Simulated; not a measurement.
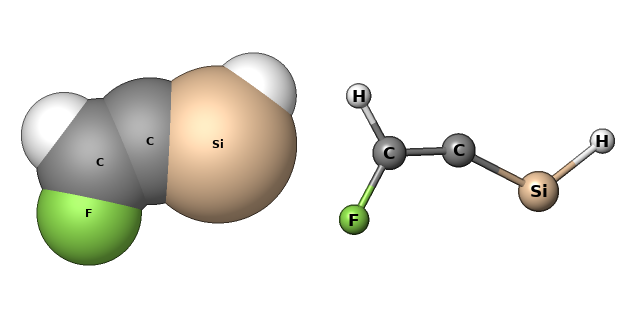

The same structure drawn twice, from different directions.

The species has charge +1 and is a spin singlet. Computed geometry: PBE-D4/def2-SVP optimisation. No frequency run is at hand to confirm it as a minimum.

What does the picture show?

Formula C2H2FSi(+). This geometry has Cs symmetry. All atoms lie on one plane. Coordination: 1 C trigonal planar; 1 C bent; 1 Si bent.

Timing: the calculation behind this (6 atoms in its input) took 15 s (wall time) on 2 threads of Arm Neoverse V1. The host was shared, and the program was a development build.
